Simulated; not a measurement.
Errors in the atomisation enthalpy at 298 K

10 molecules with nitrogen; the atomisation enthalpy at 298 K in kJ/mol, computed less measured. Shapes, held fixed at every level: PBE0-D4/def2-TZVP. Flexible molecules stand in one conformer, not always the lowest. Thermal terms are harmonic and unscaled (PBE0-D4/def2-TZVP); the spin-orbit lowering of the free atoms is taken from their spectra. Programs: an electronic-structure code. Measured values: Active Thermochemical Tables, CRC Handbook of Chemistry and Physics, NIST-JANAF tables.

Levels: A = SPW92/def2-TZVPP; B = wB97X-V/def2-TZVPP; C = MP2/def2-TZVPP.

```tsv
molecule	from tabulated heats	A	B	C
HCN (hydrogen cyanide)	1278	+197	-8	-2
NOF (nitrosyl fluoride)	867	+366	+34	+35
C3H2N2 (SMILES N#CCC#N)	3266	+576	+7	+24
CH5N (methylamine)	2300	+325	+4	-60
C2H5NS (thioacetamide)	3262	+551	+10	-53
C3H5N (propanenitrile)	3661	+531	-5	-33
C3H7NO (propionamide)	4657	+757	+10	-51
C5H9N (valeronitrile)	6008	+863	-1	-58
C6H8N2 (adiponitrile)	6841	+1059	0	-31
C6H9N (2,5-dimethylpyrrole)	6696	+1076	+11	-37
```

Problem. Sum up the errors.

Solution. 
```json
{"level": "SPW92/def2-TZVPP", "kind": "LDA", "mean error": "+630.1", "mean absolute error": "630.1", "worst case": "C6H9N"}
{"level": "wB97X-V/def2-TZVPP", "kind": "range-separated hybrid", "mean error": "+6.2", "mean absolute error": "9.0", "worst case": "NOF"}
{"level": "MP2/def2-TZVPP", "kind": "perturbation theory", "mean error": "-26.6", "mean absolute error": "38.4", "worst case": "CH5N"}
```

On this set wB97X-V/def2-TZVPP has the smallest mean absolute error and SPW92/def2-TZVPP the largest. SPW92/def2-TZVPP is too high in 10 of 10; MP2/def2-TZVPP is too low in 8 of 10. The tabulated value of NOF is in doubt (older tables, estimates, or at odds with other calculations) and kept here. Over the 9 molecules whose values aren't doubted the mean absolute errors are A 659.4; B 6.2; C 38.8. For SPW92/def2-TZVPP the error grows with the size of the molecule. Correlated wave functions converge slowly with the basis. The set is small.

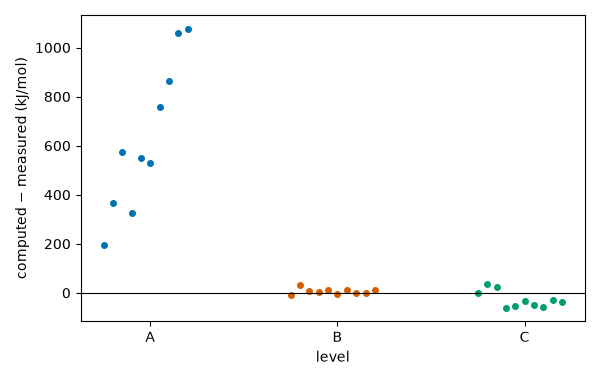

Errors of each level, one point a molecule.

Run times: 40 timed runs behind this (inputs of 3 to 16 atoms) took 0.2 s to 2.7 min of wall time each (median 4.3 s), on 2 to 4 threads of various AMD EPYC and Arm Neoverse processors (where recorded), plus one NVIDIA H100 GPU for 12 of the runs. Of these: wB97X-V/def2-TZVPP single point (10 runs), 0.85 to 7.5 s each on 2 to 4 threads, plus one NVIDIA H100 GPU for 3 of the runs; PBE0-D4/def2-TZVP vibrational analysis (10 runs), 3.6 s to 2.7 min each on 2 to 4 threads, plus one NVIDIA H100 GPU for 3 of the runs. The times give a sense of scale, and aren't a controlled comparison. Some hosts and some GPUs were shared, and the program was a development build.
